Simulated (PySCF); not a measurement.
# One shape, several levels: quartet LiO

We compute a comparison of 6 runs (UHF/STO-3G, U-r2SCAN/def2-TZVPPD, UB2PLYP/def2-TZVPPD, UBLYP/def2-TZVPPD, UPBE0/def2-TZVPPD, USCS-MP2/def2-TZVPPD) of quartet LiO. 

Program for the calculation: PySCF 2.14.0.

5 further runs of the same task are left out: 2 that didn't finish, 3 set aside as unsound or not needed.

## 1. The molecule

LiO: 2 atoms, total charge 0, spin state quartet. SMILES of the parent species: `[Li][O]`. Geometry: a GFN2-xTB relaxation, a rough one for these elements and not checked as a minimum. That shape belongs to the parent species and isn't relaxed for this state.

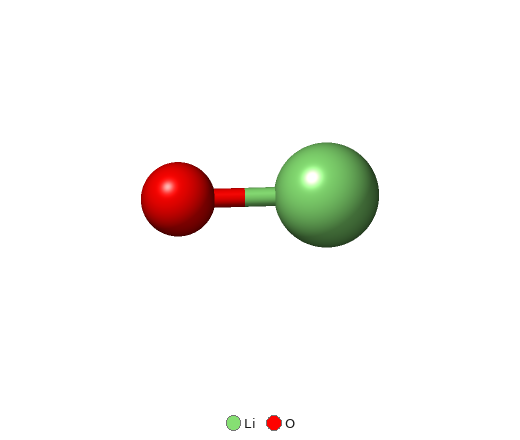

The structure, seen from a chosen angle (lithium green, oxygen red).

## 2. The energy at UHF/STO-3G (run 1)

input.py reads:

```python
from pyscf import gto

mol = gto.M(
    atom='Li 0.000000 0.000000 0.000000; O 0.000000 0.000000 1.565800',
    spin=3,
    max_memory=1860,
    charge=0,
    verbose=3,
    basis='sto-3g',
)

calc0 = mol.UHF()
calc0.conv_tol = 1e-10
calc0.kernel()
if not calc0.converged:
    calc0 = calc0.newton().run(calc0.mo_coeff, calc0.mo_occ)

etot = calc0.e_tot
print('Final energy', etot)
```

Command:

```
$ OMP_NUM_THREADS=1 python input.py
```

The log of the run:

```text
WARN: HOMO -0.0181907133096019 >= LUMO -0.39367220300471

converged SCF energy = -81.1159919661318  <S^2> = 3.7527056  2S+1 = 4.0013526
Final energy -81.11599196613182
```

It took 0.74 s on 1 thread of Arm Neoverse V1, shared host; peak memory 0.12 GiB.

## 3. The energy at U-r2SCAN/def2-TZVPPD (run 2)

input.py reads:

```python
from pyscf import gto, dft

mol = gto.M(
    atom='''
Li       0.000000       0.000000       0.000000
O        0.000000       0.000000       1.565800
''',
    verbose=3,
    basis='def2-tzvppd',
    spin=3,
    max_memory=1860,
)

ks = dft.UKS(mol)
ks.xc = 'r2scan'
ks.conv_tol = 1e-10
ks.grids.level = 5
ks.kernel()
if not ks.converged:
    ks = ks.newton().run(ks.mo_coeff, ks.mo_occ)

energy = ks.e_tot
print('Final energy', energy)
```

Command:

```
$ OMP_NUM_THREADS=1 python input.py
```

The log of the run:

```text
WARN: HOMO -0.0876305516853293 >= LUMO -0.416024148703681

WARN: HOMO -0.101737325121732 >= LUMO -0.347642511874562

WARN: HOMO -0.102655865847574 >= LUMO -0.298790098612842

WARN: HOMO -0.102426079786525 >= LUMO -0.307993607415779

WARN: HOMO -0.102057476397327 >= LUMO -0.30785602047491

WARN: HOMO -0.102133946278194 >= LUMO -0.307928837962626

WARN: HOMO -0.102137657624297 >= LUMO -0.307885567829743

WARN: HOMO -0.102135545420346 >= LUMO -0.307888394902946

WARN: HOMO -0.102135697543638 >= LUMO -0.307888271286102

converged SCF energy = -82.5061529420483  <S^2> = 3.7546492  2S+1 = 4.0023239
Final energy -82.50615294204833
```

Wall time 10 s (1 thread of Arm Neoverse V1, shared host); peak memory 0.34 GiB.

Runs 3 to 4 aren't shown in full; the table further down has their settings and results.

## 4. A single-point energy at UPBE0/def2-TZVPPD (run 5)

calc.py reads:

```python
from pyscf import gto, dft

mol = gto.Mole()
mol.atom = '''
Li   0.000000   0.000000   0.000000
O    0.000000   0.000000   1.565800
'''
mol.max_memory = 1860
mol.spin = 3
mol.verbose = 3
mol.charge = 0
mol.basis = 'def2-tzvppd'
mol.build()

mf = dft.UKS(mol)
mf.xc = 'pbe0'
mf.conv_tol = 1e-10
mf.grids.level = 5
mf.kernel()
if not mf.converged:
    mf = mf.newton().run(mf.mo_coeff, mf.mo_occ)

etot = mf.e_tot
print('E = %.10f Eh' % etot)
```

Command:

```
$ OMP_NUM_THREADS=1 python calc.py
```

The log of the run:

```text
WARN: HOMO -0.0864644880308489 >= LUMO -0.428631574365711

WARN: HOMO -0.123440173605907 >= LUMO -0.314199223947857

WARN: HOMO -0.122839688444493 >= LUMO -0.261821120955821

WARN: HOMO -0.12246101325735 >= LUMO -0.263764190876083

WARN: HOMO -0.12222199797877 >= LUMO -0.263600178847647

WARN: HOMO -0.122248257228719 >= LUMO -0.263617442585779

WARN: HOMO -0.122244824782562 >= LUMO -0.263589771940493

WARN: HOMO -0.12224455048397 >= LUMO -0.263588170267064

WARN: HOMO -0.122244630243941 >= LUMO -0.263587964030933

converged SCF energy = -82.4550891130168  <S^2> = 3.7531932  2S+1 = 4.0015963
E = -82.4550891130 Eh
```

It took 4.5 s on 1 thread of Arm Neoverse V1, shared host; peak memory 0.3 GiB.

## 5. The energy at USCS-MP2/def2-TZVPPD (run 6)

geometry.xyz reads:

```xyz
2

Li     0.000000     0.000000     0.000000
O      0.000000     0.000000     1.565800
```

job.py reads:

```python
from pyscf import gto, scf, mp

molecule = gto.M(
    atom='geometry.xyz',
    basis='def2-tzvppd',
    max_memory=1860,
    spin=3,
    verbose=3,
    charge=0,
)

hf = scf.UHF(molecule)
hf.conv_tol = 1e-10
hf.kernel()
if not hf.converged:
    hf = hf.newton().run(hf.mo_coeff, hf.mo_occ)

pt = mp.MP2(hf, frozen=1).run()
etot = hf.e_tot + 1.2 * pt.e_corr_os + pt.e_corr_ss / 3
print('E = %.10f Eh' % etot)
```

Command:

```
$ OMP_NUM_THREADS=1 python job.py
```

The log of the run:

```text
WARN: HOMO -0.0545926082622898 >= LUMO -0.46646918390724

converged SCF energy = -82.2137504146355  <S^2> = 3.7572662  2S+1 = 4.0036315
E(UMP2) = -82.388807763628  E_corr = -0.175057348992544
E(SCS-UMP2) = -82.3918964001746  E_corr = -0.178145985539126
E = -82.3918964002 Eh
```

Run time: 1.2 s. Hardware: 1 thread of Arm Neoverse V1, shared host; peak memory 0.14 GiB.

## 6. All runs side by side

| run | level | integration grid | frozen core orbitals | energy (Eh) | dipole moment (D) of the reference | HOMO energy (eV) | ⟨S²⟩ | wall time |
| --- | --- | --- | --- | --- | --- | --- | --- | --- |
| 1 | UHF/STO-3G | – | – | -81.115992 | 3.80 | -4.12 | 3.753 | 0.74 s |
| 2 | U-r2SCAN/def2-TZVPPD | 5 | – | -82.506153 | 2.99 | -2.78 | 3.755 | 10 s |
| 3 | UB2PLYP/def2-TZVPPD | 5 | 1 | -82.499620 | 3.09 | -3.75 | 3.755 | 5.1 s |
| 4 | UBLYP/def2-TZVPPD | 5 | – | -82.535082 | 2.58 | -2.56 | 3.753 | 4.5 s |
| 5 | UPBE0/def2-TZVPPD | 5 | – | -82.455089 | 2.93 | -3.33 | 3.753 | 4.5 s |
| 6 | USCS-MP2/def2-TZVPPD | – | 1 | -82.391896 | 3.58 | -4.77 | 3.757 | 1.2 s |

## 7. Summary of results

| quantity | value |
| --- | --- |
| run 6: total energy | -82.39190 Eh |
| run 6: dipole moment (Hartree–Fock density) | 3.58 D |
| run 6: HOMO energy (Hartree–Fock orbitals) (highest over α and β) | -4.77 eV |
| run 6: LUMO energy (Hartree–Fock orbitals) (lowest over α and β) | -0.71 eV |
| run 6: correlation energy (1 core orbital frozen) | -178.1 mEh |
| run 6: ⟨S²⟩ of the reference determinant | 3.757 |

**Reading.** Over runs 1, 2, 3, 4, 5 the dipole moment (its size) runs from 2.58 D (UBLYP/def2-TZVPPD) to 3.80 D (UHF/STO-3G). The two ends differ in method and basis. Totals of different functionals can't be ranked against each other. In run 1 the basis is minimal, so the values are rough. All runs together took 26 s, the longest 10 s.
